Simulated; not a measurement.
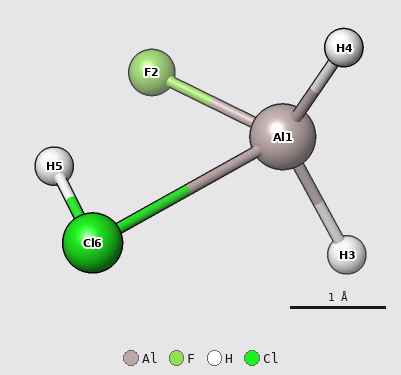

**Figure 1.** The starting structure (ball-and-stick view, seen at a tilt; atoms are numbered from 1 in the order of the input). Sticks mark near contacts. Bond lengths as drawn: Al–Cl 2.63 Å, Al–F 1.75 Å, Al–H 1.59 Å and Cl–H 1.33 Å.

## AlH3ClF: nudged elastic band

- system: AlH3ClF
- method: RKS PBE-D4/def2-SVPD

One setting was made poor on purpose. It belongs to a series of runs on one base structure; here: band between the two ends. Figures and captions count atoms from 1; the log counts them from 0 in places.

Input:
```yaml
crystal:
  periodic: [false, false, false]
  atoms:
    - { symbol: Al, position_ang: [-0.61502, 0.336927, -0.362266] }
    - { symbol: F, position_ang: [-0.78236, -0.632699, 1.079463] }
    - { symbol: H, position_ang: [-0.920352, -0.423764, -1.721551] }
    - { symbol: H, position_ang: [-0.598056, 1.905061, -0.116898] }
    - { symbol: H, position_ang: [1.032358, -0.844587, 1.006644] }
    - { symbol: Cl, position_ang: [1.883431, -0.34084, 0.114509] }
basis:
  gaussian: { orbitals: def2-SVPD }
hamiltonian:
  xc: pbe
  dispersion: d4
neb:
  order_check: false
  images: 7
  f_tol: 0.05
  max_iterations: 60
  initial_path: linear
  final_atoms:
    - { symbol: Al, position_ang: [-0.25648848, 0.39859491, -0.52516302] }
    - { symbol: F, position_ang: [-0.50287219, -0.74445563, 1.17987868] }
    - { symbol: H, position_ang: [-0.95121219, -0.46242811, -1.65945659] }
    - { symbol: H, position_ang: [-0.62706567, 1.8651215, -0.05336575] }
    - { symbol: H, position_ang: [0.47470557, -0.87794609, 1.17457593] }
    - { symbol: Cl, position_ang: [1.86293396, -0.17878857, -0.11656826] }
```

Run on 2 threads of Arm Neoverse V2, 24 GiB of memory available, shared host.

Command:
```bash
dft run input.yaml --threads 2 --pin off --max-ram 3072MiB --backend cpu --events-out ev --progress --plain --runs-dir out
```

Log:
```
Engine: dft, aarch64-unknown-linux-gnu
Functional definition: PBE
  parameter kappa = 0.804
  parameter beta = 0.06672455060314922
  exchange = pbe_x(kappa = kappa, mu = beta*pi^2/3)
  correlation = pbe_c(beta = beta)
882 factors; their error is unknown
mean field evaluation 1: about -21864.9716 eV, gradient 4.0e1 eV
mean field evaluation 2: about -21849.8243 eV, gradient 1.1e2 eV
mean field evaluation 4: about -21867.8397 eV, gradient 2.7e0 eV
mean field evaluation 8: about -21867.8542 eV, gradient 4.7e-2 eV
mean field evaluation 16: about -21867.8101 eV, gradient 7.7e-5 eV
mean field -21867.81006733 eV, -803.6271974404 hartree, gradient 7.7e-5 eV, S^2 0.000000; 0 other end points of the search recorded, 0 dependent functions left out
the calculation of the forces begins
reference -21867.81011777 eV, -803.6271992941 hartree; 21, 21 occupied and 77, 77 virtual orbitals, 882 factors
882 factors; their error is unknown
mean field evaluation 32: about -21867.9125 eV, gradient 7.7e-5 eV
mean field -21867.91254632 eV, -803.6309634737 hartree, gradient 7.7e-5 eV, S^2 0.000000; 0 other end points of the search recorded, 0 dependent functions left out
[... from here on the field's lines of each further geometry are left out, up to the last ...]
NEB iter   1: max|band force component| = 1.670e0 eV/Å  barrier→ = 0.3408 eV  barrier← = 0.4439 eV  Δτ_max = 0.1517 Å  (229 SCF iters)
NEB iter   2: max|band force component| = 1.318e0 eV/Å  barrier→ = 0.0852 eV  barrier← = 0.1884 eV  Δτ_max = 0.1321 Å  (193 SCF iters)
NEB iter   3: max|band force component| = 6.062e-1 eV/Å  barrier→ = 0.0266 eV  barrier← = 0.1298 eV  Δτ_max = 0.0832 Å  (195 SCF iters)
NEB iter   4: max|band force component| = 2.873e-1 eV/Å  barrier→ = 0.0196 eV  barrier← = 0.1228 eV  CI = image 3  Δτ_max = 0.0250 Å  (194 SCF iters)
NEB iter   5: max|band force component| = 7.431e-2 eV/Å  barrier→ = 0.0184 eV  barrier← = 0.1216 eV  CI = image 3  Δτ_max = 0.0109 Å  (198 SCF iters)
the calculation of the forces begins
reference -21867.90327513 eV, -803.6306227637 hartree; 21, 21 occupied and 77, 77 virtual orbitals, 882 factors
882 factors; their error is unknown
mean field -21867.79001493 eV, -803.6264605281 hartree, gradient 1.4e-5 eV, S^2 0.000000; 1 other end points of the search recorded, 0 dependent functions left out
the calculation of the forces begins
reference -21867.79006378 eV, -803.6264623234 hartree; 21, 21 occupied and 77, 77 virtual orbitals, 882 factors
NEB iter   6: max|band force component| = 3.688e-2 eV/Å  barrier→ = 0.0188 eV  barrier← = 0.1220 eV  CI = image 3  Δτ_max = 0.0000 Å  (380 SCF iters)
```

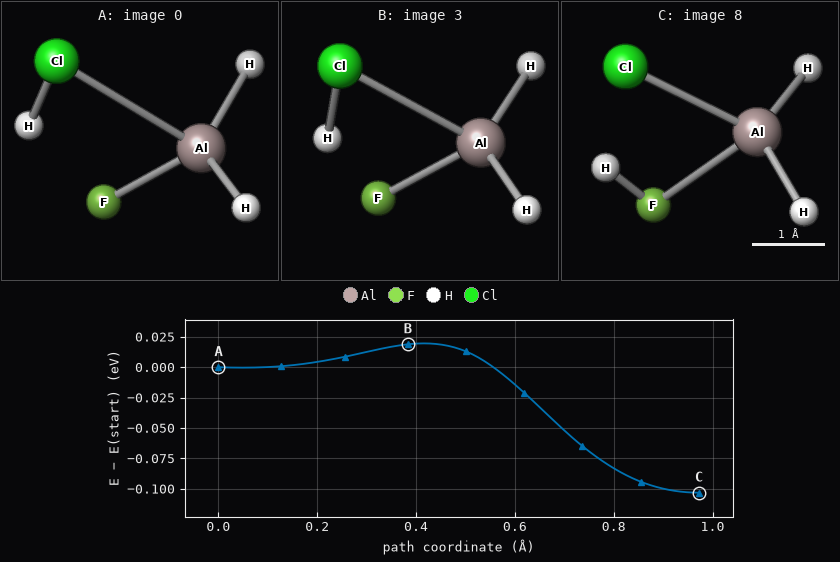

**Figure 2.** Images of the last band (counted from 0; ball-and-stick, seen at a tilt) above the energy along the path; the line is a cubic interpolation that uses the forces. The highest image is number 3, 0.019 eV above the start and 0.122 eV above the end (the climbing image); the end lies 0.103 eV below the start. The path is 0.97 Å long. The band converged in 6 iterations.

```
Total energy: -21867.88311301 eV, -803.6298818196 hartree
Atom 0 at    -0.474922     0.343104    -0.399665 Å, force    -0.011875    -0.019398     0.030172 eV/Å
Atom 1 at    -0.604870    -0.676112     1.104969 Å, force    -0.018506     0.017329    -0.027150 eV/Å
Atom 2 at    -0.917986    -0.448585    -1.698202 Å, force    -0.002669     0.003146    -0.003921 eV/Å
Atom 3 at    -0.597527     1.890606    -0.083979 Å, force     0.001379     0.002481    -0.004357 eV/Å
Atom 4 at     0.755620    -0.771400     0.962015 Å, force     0.027724    -0.001576     0.001960 eV/Å
Atom 5 at     1.839686    -0.337515     0.114762 Å, force     0.003947    -0.001982     0.003295 eV/Å
Dipole moment:     0.056695     0.024483    -0.047060 e Å
this run last wrote the band of iteration 6 to [file]
```

The last band as extended XYZ (Å, eV, eV/Å):
```
6
Properties=species:S:1:pos:R:3:forces:R:3 image=0 energy=-21867.90186
Al   -0.6150    0.3369   -0.3623    0.0204   0.0101  -0.0137
F    -0.7824   -0.6327    1.0795   -0.0051  -0.0105   0.0092
H    -0.9204   -0.4238   -1.7216   -0.0094   0.0004   0.0025
H    -0.5981    1.9051   -0.1169   -0.0087  -0.0007   0.0007
H     1.0324   -0.8446    1.0066   -0.0252  -0.0071   0.0223
Cl    1.8834   -0.3408    0.1145    0.0281   0.0077  -0.0210
6
Properties=species:S:1:pos:R:3:forces:R:3 image=1 energy=-21867.90104
Al   -0.5746    0.3361   -0.3711   -0.0167  -0.0076   0.0154
F    -0.7248   -0.6472    1.0837   -0.0121   0.0146  -0.0179
H    -0.9202   -0.4308   -1.7160    0.0016   0.0012  -0.0005
H    -0.5941    1.9003   -0.1074    0.0007  -0.0011  -0.0012
H     0.9375   -0.8097    0.9839    0.0198  -0.0046   0.0029
Cl    1.8763   -0.3485    0.1268    0.0068  -0.0024   0.0014
6
Properties=species:S:1:pos:R:3:forces:R:3 image=2 energy=-21867.89334
Al   -0.5279    0.3386   -0.3818   -0.0359  -0.0155   0.0295
F    -0.6657   -0.6587    1.0932   -0.0376   0.0195  -0.0264
H    -0.9143   -0.4418   -1.7063   -0.0007   0.0061  -0.0063
H    -0.5944    1.8961   -0.0946    0.0030   0.0030  -0.0078
H     0.8449   -0.7862    0.9634    0.0553  -0.0061   0.0040
Cl    1.8575   -0.3479    0.1260    0.0159  -0.0070   0.0070
6
Properties=species:S:1:pos:R:3:forces:R:3 image=3 energy=-21867.88306
Al   -0.4749    0.3431   -0.3997   -0.0119  -0.0194   0.0302
F    -0.6049   -0.6761    1.1050   -0.0185   0.0173  -0.0272
H    -0.9180   -0.4486   -1.6982   -0.0027   0.0031  -0.0039
H    -0.5975    1.8906   -0.0840    0.0014   0.0025  -0.0044
H     0.7556   -0.7714    0.9620    0.0277  -0.0016   0.0020
Cl    1.8397   -0.3375    0.1148    0.0039  -0.0020   0.0033
6
Properties=species:S:1:pos:R:3:forces:R:3 image=4 energy=-21867.88884
Al   -0.4227    0.3507   -0.4215    0.0645   0.0258  -0.0521
F    -0.5567   -0.6909    1.1151    0.0511  -0.0451   0.0514
H    -0.9231   -0.4528   -1.6908   -0.0088  -0.0026   0.0017
H    -0.6013    1.8857   -0.0767   -0.0050   0.0000   0.0044
H     0.6740   -0.7716    0.9799   -0.1100  -0.0066   0.0356
Cl    1.8297   -0.3210    0.0939    0.0081   0.0284  -0.0410
6
Properties=species:S:1:pos:R:3:forces:R:3 image=5 energy=-21867.92283
Al   -0.3696    0.3620   -0.4489    0.1426   0.0459  -0.0962
F    -0.5262   -0.7065    1.1308    0.0913  -0.0589   0.0657
H    -0.9254   -0.4551   -1.6857   -0.0146  -0.0070   0.0098
H    -0.6028    1.8819   -0.0719   -0.0109  -0.0057   0.0119
H     0.5949   -0.7820    1.0121   -0.2236  -0.0588   0.1309
Cl    1.8291   -0.3002    0.0635    0.0152   0.0845  -0.1221
6
Properties=species:S:1:pos:R:3:forces:R:3 image=6 energy=-21867.96674
Al   -0.3162    0.3754   -0.4800    0.1365   0.0489  -0.0962
F    -0.5229   -0.7166    1.1447    0.0344  -0.0547   0.0687
H    -0.9213   -0.4549   -1.6855   -0.0093  -0.0029   0.0158
H    -0.5984    1.8798   -0.0725   -0.0089  -0.0123   0.0085
H     0.5251   -0.8082    1.0646   -0.1684  -0.0643   0.1294
Cl    1.8338   -0.2754    0.0286    0.0157   0.0853  -0.1262
6
Properties=species:S:1:pos:R:3:forces:R:3 image=7 energy=-21867.99598
Al   -0.2682    0.3897   -0.5096    0.0657   0.0222  -0.0491
F    -0.5382   -0.7237    1.1566   -0.0092  -0.0224   0.0342
H    -0.9137   -0.4527   -1.6857   -0.0036  -0.0004   0.0059
H    -0.5904    1.8790   -0.0769   -0.0033  -0.0045   0.0042
H     0.4658   -0.8430    1.1260   -0.0597  -0.0413   0.0731
Cl    1.8446   -0.2493   -0.0104    0.0102   0.0464  -0.0683
6
Properties=species:S:1:pos:R:3:forces:R:3 image=8 energy=-21868.00504
Al   -0.2296    0.4017   -0.5352    0.0006   0.0003  -0.0009
F    -0.5590   -0.7267    1.1656    0.0000  -0.0011   0.0006
H    -0.9056   -0.4490   -1.6884    0.0000   0.0000  -0.0001
H    -0.5818    1.8787   -0.0825    0.0001  -0.0001   0.0004
H     0.4148   -0.8826    1.1936   -0.0005   0.0009   0.0006
Cl    1.8612   -0.2219   -0.0533   -0.0003   0.0000  -0.0005
```

Summary:

- outcome: converged
- highest image above the start: 0.019 eV
- highest image above the end: 0.122 eV
- wall time: 53 s (CPU time 100 s)
- peak memory: 0.16 GiB

Remarks:

A deliberately poor setting: straight start. Whether the highest image is a saddle point, and of what order, was not checked.
